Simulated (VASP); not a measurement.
Run report: Sc₁₅VN₁₆, band-structure run (part 1 of 4)

The run: band-structure run of Sc₁₅VN₁₆ (32 atoms in the cell). Method and program: Kohn-Sham DFT of a periodic cell, PBEsol, VASP PAW PBE potentials, recommended, no spin polarisation (VASP 6.6.1).

The structure was built on a prototype by a generator; it need not be a known phase.

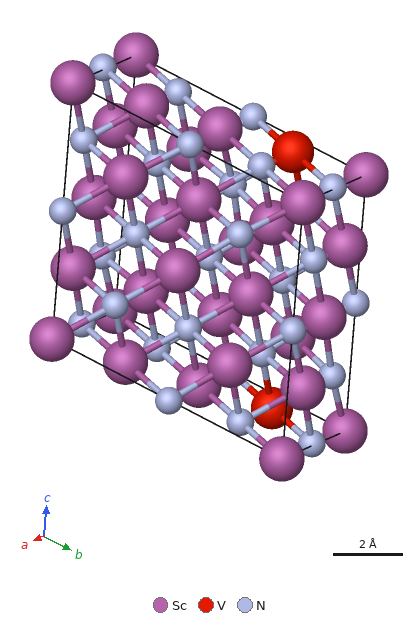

The input geometry (ball-and-stick view of the cell of the calculation, seen slightly off an axis). An atom can appear more than once, as a periodic image. Near neighbours in the periodic cell (some may lie outside the picture): Sc has 6 N at 2.21 to 2.32 Å; V has 6 N at 2.12 Å; N has 5 Sc at 2.21 to 2.32 Å and 1 V at 2.12 Å; N has 6 Sc at 2.22 to 2.23 Å.

## INCAR
```
SYSTEM = Sc15VN16
  PREC = Accurate
  ENCUT = 520
  EDIFF = 1E-6
  ISMEAR = 1
  SIGMA = 0.1
  LREAL = .False.
  LASPH = .True.
  NELM = 80
  ALGO = Normal
  ISIF = 2
  LWAVE = .False.
  LCHARG = .False.
  LMAXMIX = 4
  GGA = PS
  NBANDS = 151
  ICORELEVEL = 1
  KPAR = 8
```

## KPOINTS
```
Automatic mesh
0
Gamma
  6 6 6
  0 0 0
```

## KPOINTS_OPT
```
explicit points
4
Reciprocal
 0.0000000000  0.0000000000  0.0000000000 1
 0.5000000000 -0.5000000000  0.5000000000 1
 0.2500000000  0.2500000000  0.2500000000 1
 0.0000000000  0.0000000000  0.5000000000 1
```

## POSCAR
```
Sc15VN16                                
1.0
   -4.4402397934      4.4402397934     -4.4402397934
    4.4402397934      4.4402397934      4.4402397934
    4.4402397934     -4.4402397934     -4.4402397934
  Sc              V               N             
    15     1    16
Direct
     0.2500000000000000    0.9991772816548661    0.7508227183451339
     0.0008227183451339    0.2516454366902607    0.7508227183451339
     0.4991772816548661    0.9991772816548661    0.4983545633097393
     0.7516454366902607    0.5008227183451339    0.7508227183451339
     0.2500000000000000    0.2500000000000000    0.5000000000000000
     0.4991772816548661    0.7500000000000000    0.7508227183451339
     0.0008227183451339    0.5008227183451339    0.5016454366902607
     0.7483545633097393    0.9991772816548661    0.2491772816548661
     0.4991772816548661    0.2483545633097393    0.2491772816548661
     0.7500000000000000    0.7500000000000000    0.5000000000000000
     0.0008227183451339    0.9991772816548661    0.0000000000000000
     0.2500000000000000    0.5008227183451339    0.2491772816548661
     0.0008227183451339    0.7500000000000000    0.2491772816548661
     0.7500000000000000    0.2500000000000000    0.0000000000000000
     0.4991772816548661    0.5008227183451339    0.0000000000000000
     0.2500000000000000    0.7500000000000000    0.0000000000000000
     0.2500000000000000    0.5107597167904672    0.7607597167904672
     0.0107597167904672    0.7500000000000000    0.7607597167904672
     0.5000000000000000    0.5000000000000000    0.5000000000000000
     0.7500000000000000    0.0000000000000000    0.7500000000000000
     0.2500000000000000    0.7500000000000000    0.5000000000000000
     0.5000000000000000    0.2500000000000000    0.7500000000000000
     0.0000000000000000    0.0000000000000000    0.5000000000000000
     0.7500000000000000    0.5000000000000000    0.2500000000000000
     0.4892402832095328    0.7500000000000000    0.2392402832095328
     0.7500000000000000    0.2500000000000000    0.5000000000000000
     0.0107597167904672    0.5107597167904672    0.0000000000000000
     0.2500000000000000    0.9892402832095328    0.2392402832095328
     0.0000000000000000    0.2500000000000000    0.2500000000000000
     0.7500000000000000    0.7500000000000000    0.0000000000000000
     0.4892402832095328    0.9892402832095328    0.0000000000000000
     0.2500000000000000    0.2500000000000000    0.0000000000000000
```

Run on 8 threads of AMD EPYC (Zen 5), 128 GiB of memory available, shared host.

Command:
```bash
cat potpaw_PBE.64/Sc_sv/POTCAR potpaw_PBE.64/V_sv/POTCAR potpaw_PBE.64/N/POTCAR > POTCAR
mpirun -np 8 vasp_std > vasp.out
```

## OSZICAR
```
N       E                     dE             d eps       ncg     rms          rms(c)
DAV:   1     0.548416666940E+04    0.54842E+04   -0.11183E+05  4880   0.196E+03
DAV:   2     0.684197517745E+03   -0.48000E+04   -0.47326E+04  6272   0.839E+02
DAV:   3    -0.246420628071E+03   -0.93062E+03   -0.89425E+03  7712   0.392E+02
DAV:   4    -0.378409822122E+03   -0.13199E+03   -0.12978E+03  7744   0.121E+02
DAV:   5    -0.384914184782E+03   -0.65044E+01   -0.64671E+01  7616   0.368E+01    0.674E+01
DAV:   6    -0.328804260430E+03    0.56110E+02   -0.53598E+02  7056   0.726E+01    0.571E+01
DAV:   7    -0.323118169421E+03    0.56861E+01   -0.26402E+02  6688   0.700E+01    0.303E+01
DAV:   8    -0.316268237962E+03    0.68499E+01   -0.68042E+01  7568   0.249E+01    0.224E+01
DAV:   9    -0.311037495382E+03    0.52307E+01   -0.35257E+01  7056   0.191E+01    0.152E+01
DAV:  10    -0.310357586871E+03    0.67991E+00   -0.82886E+00  7704   0.851E+00    0.496E+00
DAV:  11    -0.310388843833E+03   -0.31257E-01   -0.17862E+00  6976   0.407E+00    0.485E+00
DAV:  12    -0.310260849586E+03    0.12799E+00   -0.47505E-01  7721   0.201E+00    0.175E+00
DAV:  13    -0.310260742945E+03    0.10664E-03   -0.80994E-02  7360   0.826E-01    0.194E+00
DAV:  14    -0.310252064135E+03    0.86788E-02   -0.21846E-02  6960   0.492E-01    0.106E+00
DAV:  15    -0.310245756474E+03    0.63077E-02   -0.14927E-02  7408   0.320E-01    0.376E-01
DAV:  16    -0.310245568285E+03    0.18819E-03   -0.29986E-03  7104   0.178E-01    0.237E-01
DAV:  17    -0.310245437300E+03    0.13098E-03   -0.37756E-04  8112   0.715E-02    0.171E-01
DAV:  18    -0.310245260358E+03    0.17694E-03   -0.55577E-04  5680   0.623E-02    0.343E-02
DAV:  19    -0.310245254624E+03    0.57338E-05   -0.14228E-04  6920   0.317E-02    0.192E-02
DAV:  20    -0.310245252840E+03    0.17843E-05   -0.65519E-06  4968   0.111E-02    0.131E-02
DAV:  21    -0.310245251258E+03    0.15816E-05   -0.56286E-06  3856   0.693E-03    0.544E-03
DAV:  22    -0.310245251243E+03    0.15203E-07   -0.27743E-06  4368   0.578E-03
   1 F= -.31024525E+03 E0= -.31024347E+03  d E =-.533039E-02
       N       E                     dE             ncg
DAV:   1     0.192872278824E+05   -0.54951E+04     1224
DAV:   2     0.971651019582E+02   -0.19190E+05     1472
DAV:   3    -0.304285915129E+04   -0.31400E+04     1936
DAV:   4    -0.345991244852E+04   -0.41705E+03     1944
DAV:   5    -0.349023665994E+04   -0.30324E+02     1912
DAV:   6    -0.349209854528E+04   -0.18619E+01     1904
DAV:   7    -0.349224475591E+04   -0.14621E+00     1912
DAV:   8    -0.349225802702E+04   -0.13271E-01     1912
DAV:   9    -0.349225943114E+04   -0.14041E-02     1864
DAV:  10    -0.349225954828E+04   -0.11714E-03     1432
DAV:  11    -0.349225956093E+04   -0.12646E-04     1256
DAV:  12    -0.349225956223E+04   -0.13017E-05      992
DAV:  13    -0.349225956240E+04   -0.17379E-06      896
```

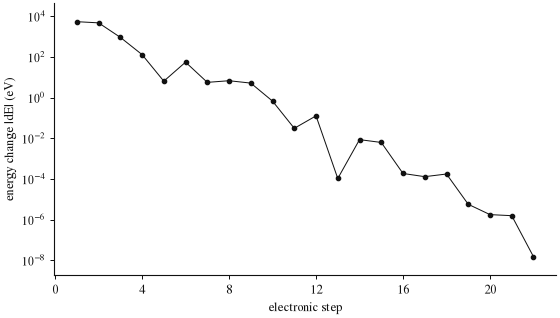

Convergence of the self-consistent field: energy change |dE| against the electronic step. It takes 22 electronic steps. The density is held fixed in the first few steps, and dE rises again when its update begins.

## Parts of OUTCAR
```
SYSTEM = Sc15VN16
   PREC = Accurate
   ENCUT = 520
   EDIFF = 1E-6
   ISMEAR = 1
   LREAL = .False.
   LASPH = .True.
   NELM = 80
   ISIF = 2
   GGA = PS

 ion  position               nearest neighbor table
   1  0.250  0.999  0.751-  18 2.21  31 2.21  21 2.22  32 2.22  22 2.23  23 2.23   7 3.13   9 3.13
                            11 3.13  16 3.13   6 3.13  14 3.14  10 3.14   5 3.15   2 3.15   3 3.15
   2  0.001  0.252  0.751-  17 2.21  27 2.21  32 2.22  26 2.22  23 2.23  20 2.23  12 3.13  15 3.13
                            16 3.13   7 3.13   4 3.13   5 3.14  14 3.14  10 3.15  11 3.15   1 3.15
   3  0.499  0.999  0.498-  25 2.21  28 2.21  21 2.22  26 2.22  22 2.23  20 2.23  12 3.13  13 3.13
                            16 3.13   9 3.13   8 3.13  10 3.14   5 3.14  14 3.15   1 3.15   6 3.15
   4  0.752  0.501  0.751-  18 2.21  27 2.21  30 2.22  26 2.22  22 2.23  19 2.23  11 3.13  13 3.13
                            16 3.13   7 3.13   2 3.13  14 3.14  10 3.14   5 3.15   6 3.15  15 3.15
   5  0.250  0.250  0.500-  19 2.22  22 2.22  23 2.22  29 2.22  28 2.32  17 2.32   2 3.14   3 3.14
                             6 3.14   7 3.14   9 3.14  15 3.14  11 3.14  13 3.14   4 3.15   8 3.15
   6  0.499  0.750  0.751-  17 2.21  31 2.21  30 2.22  21 2.22  20 2.23  19 2.23   7 3.13   8 3.13
                            15 3.13  16 3.13   1 3.13  14 3.14   5 3.14  10 3.15   4 3.15   3 3.15
   7  0.001  0.501  0.502-  17 2.21  18 2.21  21 2.22  26 2.22  24 2.23  29 2.23   1 3.13   6 3.13
                            16 3.13   2 3.13   4 3.13  10 3.14   5 3.14  14 3.15  12 3.15  13 3.15
   8  0.748  0.999  0.249-  25 2.21  31 2.21  30 2.22  26 2.22  23 2.23  29 2.23   6 3.13  15 3.13
                            16 3.13   3 3.13   9 3.13  10 3.14  14 3.14   5 3.15  13 3.15  11 3.15
   9  0.499  0.248  0.249-  28 2.21  31 2.21  32 2.22  26 2.22  19 2.23  24 2.23   1 3.13  11 3.13
                            16 3.13   3 3.13   8 3.13  14 3.14   5 3.14  10 3.15  15 3.15  12 3.15
  10  0.750  0.750  0.500-  19 2.22  20 2.22  23 2.22  24 2.22  18 2.32  25 2.32   1 3.14   3 3.14
                             4 3.14   7 3.14   8 3.14  11 3.14  15 3.14  12 3.14   9 3.15   2 3.15
  11  0.001  0.999  0.000-  18 2.21  28 2.21  30 2.22  32 2.22  20 2.23  29 2.23   4 3.13   9 3.13
                            13 3.13  16 3.13   1 3.13   5 3.14  10 3.14  14 3.15   8 3.15   2 3.15
  12  0.250  0.501  0.249-  25 2.21  27 2.21  21 2.22  32 2.22  29 2.23  19 2.23   3 3.13  13 3.13
                            15 3.13  16 3.13   2 3.13  10 3.14  14 3.14   5 3.15   9 3.15   7 3.15
  13  0.001  0.750  0.249-  28 2.21  27 2.21  21 2.22  30 2.22  24 2.23  23 2.23   4 3.13  11 3.13
                            12 3.13  16 3.13   3 3.13   5 3.14  14 3.14  10 3.15   8 3.15   7 3.15
  14  0.750  0.250  0.000-  20 2.22  22 2.22  24 2.22  29 2.22  27 2.32  31 2.32   2 3.14   4 3.14
                             8 3.14   9 3.14  12 3.14  13 3.14   6 3.14   1 3.14   7 3.15   3 3.15
  15  0.499  0.501  0.000-  17 2.21  25 2.21  30 2.22  32 2.22  24 2.23  22 2.23   6 3.13   8 3.13
                            12 3.13  16 3.13   2 3.13  10 3.14   5 3.14  14 3.15   9 3.15   4 3.15
  16  0.250  0.750  0.000-  17 2.12  18 2.12  25 2.12  27 2.12  28 2.12  31 2.12   1 3.13   6 3.13
                            11 3.13  12 3.13  13 3.13  15 3.13   8 3.13   9 3.13   3 3.13   4 3.13
  17  0.250  0.511  0.761-  16 2.12   6 2.21  15 2.21   2 2.21   7 2.21   5 2.32
  18  0.011  0.750  0.761-  16 2.12   1 2.21  11 2.21   4 2.21   7 2.21  10 2.32
  19  0.500  0.500  0.500-   5 2.22  10 2.22   9 2.23   4 2.23   6 2.23  12 2.23
  20  0.750  0.000  0.750-  10 2.22  14 2.22   2 2.23   3 2.23  11 2.23   6 2.23
  21  0.250  0.750  0.500-   3 2.22   7 2.22   6 2.22   1 2.22  12 2.22  13 2.22
  22  0.500  0.250  0.750-   5 2.22  14 2.22   3 2.23   4 2.23   1 2.23  15 2.23
  23  0.000  0.000  0.500-   5 2.22  10 2.22   8 2.23   2 2.23   1 2.23  13 2.23
  24  0.750  0.500  0.250-  10 2.22  14 2.22   7 2.23   9 2.23  13 2.23  15 2.23
  25  0.489  0.750  0.239-  16 2.12  12 2.21  15 2.21   8 2.21   3 2.21  10 2.32
  26  0.750  0.250  0.500-   2 2.22   3 2.22   4 2.22   7 2.22   8 2.22   9 2.22
  27  0.011  0.511  0.000-  16 2.12  13 2.21  12 2.21   4 2.21   2 2.21  14 2.32
  28  0.250  0.989  0.239-  16 2.12  13 2.21  11 2.21   9 2.21   3 2.21   5 2.32
  29  0.000  0.250  0.250-   5 2.22  14 2.22   8 2.23   7 2.23  12 2.23  11 2.23
  30  0.750  0.750  0.000-   4 2.22   8 2.22   6 2.22  11 2.22  13 2.22  15 2.22
  31  0.489  0.989  0.000-  16 2.12   6 2.21   1 2.21   9 2.21   8 2.21  14 2.32
  32  0.250  0.250  0.000-   2 2.22   9 2.22   1 2.22  11 2.22  12 2.22  15 2.22

  LATTYP: Found a body centered cubic cell.
 ALAT       =     8.8804795868

  Lattice vectors:

 A1 = (  -4.4402397934,   4.4402397934,  -4.4402397934)
 A2 = (   4.4402397934,   4.4402397934,   4.4402397934)
 A3 = (   4.4402397934,  -4.4402397934,  -4.4402397934)

Analysis of symmetry for initial positions (statically):
=====================================================================
 Subroutine PRICEL returns:
 Original cell was already a primitive cell.

 Routine SETGRP: Setting up the symmetry group for a
 body centered cubic supercell.

 Subroutine GETGRP returns: Found 48 space group operations
 (whereof  4 operations were pure point group operations)
 out of a pool of 48 trial point group operations.

The static configuration has the point symmetry C_2v.
 The point group associated with its full space group is O_h .

Analysis of symmetry for dynamics (positions and initial velocities):
=====================================================================
 Subroutine PRICEL returns:
 Original cell was already a primitive cell.

 Routine SETGRP: Setting up the symmetry group for a
 body centered cubic supercell.

 Subroutine GETGRP returns: Found 48 space group operations
 (whereof  4 operations were pure point group operations)
 out of a pool of 48 trial point group operations.

The dynamic configuration has the point symmetry C_2v.
 The point group associated with its full space group is O_h .

 Subroutine INISYM returns: Found 48 space group operations
 (whereof  4 operations are pure point group operations),
 and found     1 'primitive' translations

----------------------------------------------------------------------------------------

                                     Primitive cell

  volume of cell :     350.1703

  direct lattice vectors                    reciprocal lattice vectors
    -4.440239793  4.440239793 -4.440239793     0.000000000  0.112606531 -0.112606531
     4.440239793  4.440239793  4.440239793     0.112606531  0.112606531  0.000000000
     4.440239793 -4.440239793 -4.440239793     0.112606531  0.000000000 -0.112606531

  length of vectors
     7.690720920  7.690720920  7.690720920     0.159249683  0.159249683  0.159249683

  position of ions in fractional coordinates (direct lattice)
     0.250000000  0.999177282  0.750822718
     0.000822718  0.251645437  0.750822718
     0.499177282  0.999177282  0.498354563
     0.751645437  0.500822718  0.750822718
     0.250000000  0.250000000  0.500000000
     0.499177282  0.750000000  0.750822718
     0.000822718  0.500822718  0.501645437
     0.748354563  0.999177282  0.249177282
     0.499177282  0.248354563  0.249177282
     0.750000000  0.750000000  0.500000000
     0.000822718  0.999177282  0.000000000
     0.250000000  0.500822718  0.249177282
     0.000822718  0.750000000  0.249177282
     0.750000000  0.250000000  0.000000000
     0.499177282  0.500822718  0.000000000
     0.250000000  0.750000000  0.000000000
     0.250000000  0.510759717  0.760759717
     0.010759717  0.750000000  0.760759717
     0.500000000  0.500000000  0.500000000
     0.750000000  0.000000000  0.750000000
     0.250000000  0.750000000  0.500000000
     0.500000000  0.250000000  0.750000000
     0.000000000  0.000000000  0.500000000
     0.750000000  0.500000000  0.250000000
     0.489240283  0.750000000  0.239240283
     0.750000000  0.250000000  0.500000000
     0.010759717  0.510759717  0.000000000
     0.250000000  0.989240283  0.239240283
     0.000000000  0.250000000  0.250000000
     0.750000000  0.750000000  0.000000000
     0.489240283  0.989240283  0.000000000
     0.250000000  0.250000000  0.000000000

  ion indices of the primitive-cell ions
   primitive index   ion index
                 1           1
                 2           2
                 3           3
                 4           4
                 5           5
                 6           6
                 7           7
                 8           8
                 9           9
                10          10
                11          11
                12          12
                13          13
                14          14
                15          15
                16          16
                17          17
                18          18
                19          19
                20          20
                21          21
                22          22
                23          23
                24          24
                25          25
                26          26
                27          27
                28          28
                29          29
                30          30
                31          31
                32          32

----------------------------------------------------------------------------------------

 KPOINTS: Automatic mesh

Automatic generation of k-mesh.
 Grid dimensions read from file:
 generate k-points for:    6    6    6

 Generating k-lattice:

  Cartesian coordinates                     Fractional coordinates (reciprocal lattice)
     0.000000000  0.018767755 -0.018767755     0.166666667  0.000000000  0.000000000
     0.018767755  0.018767755  0.000000000     0.000000000  0.166666667  0.000000000
     0.018767755  0.000000000 -0.018767755     0.000000000  0.000000000  0.166666667

  Length of vectors
     0.026541614  0.026541614  0.026541614

  Shift w.r.t. Gamma in fractional coordinates (k-lattice)
     0.000000000  0.000000000  0.000000000

 Subroutine IBZKPT returns following result:
 ===========================================

 Found     16 irreducible k-points:

 Following reciprocal coordinates:
            Coordinates               Weight
  0.000000  0.000000  0.000000      1.000000
  0.166667  0.000000  0.000000     12.000000
  0.333333  0.000000  0.000000     12.000000
  0.500000  0.000000  0.000000      6.000000
  0.166667  0.166667  0.000000     24.000000
  0.333333  0.166667  0.000000     48.000000
  0.333333  0.333333  0.000000      8.000000
  0.166667  0.166667  0.166667      8.000000
  0.333333  0.166667  0.166667     12.000000
 -0.166667  0.166667  0.166667      6.000000
 -0.333333  0.333333  0.166667     24.000000
  0.500000  0.500000  0.166667     12.000000
 -0.333333  0.500000  0.166667     24.000000
 -0.333333  0.333333  0.333333      6.000000
  0.500000  0.500000  0.333333     12.000000
  0.500000  0.500000  0.500000      1.000000
```

Run time: the PBEsol band structure behind this (32 atoms in its input) needed 4.7 min (wall time) on 8 MPI ranks of AMD EPYC 9R45 (Zen 5). The machine was shared with other jobs.
